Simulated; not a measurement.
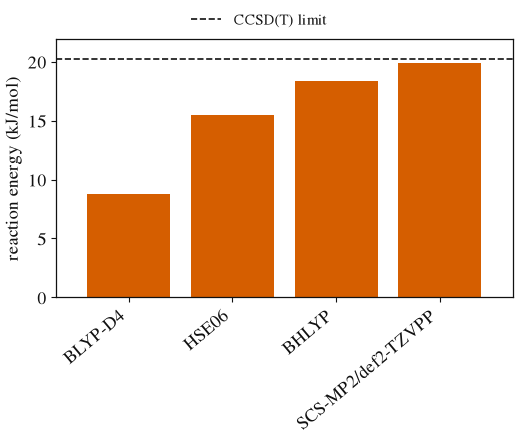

Electronic reaction energy of C₂H₅BO₂ (CC1OB1O) + HCl (Cl) → CH₂BClO₂ (OB1OC1Cl) + CH₄ (C) (SMILES in brackets) at several levels (functionals in def2-TZVPP unless a basis is named), isolated molecules at PBE0-D4 triple-zeta geometries, minima by their frequencies, no zero-point or thermal terms. The line is frozen-core CCSD(T) at the basis limit (MP2 extrapolated from triple and quadruple zeta, plus CCSD(T) less MP2 in a smaller set). No dispersion term is added to HSE06 and BHLYP. The distance of SCS-MP2/def2-TZVPP to the limit includes basis error.

Question: Which level comes closest to the line (CCSD(T) limit), and which misses most?

Answer: Closest SCS-MP2/def2-TZVPP (19.8 kJ/mol), against 20.3 kJ/mol; farthest BLYP-D4 (8.8 kJ/mol).

Question: What range do the values span, the line included?

Answer: From 8.8 kJ/mol (BLYP-D4) to 20.3 kJ/mol (CCSD(T) limit).
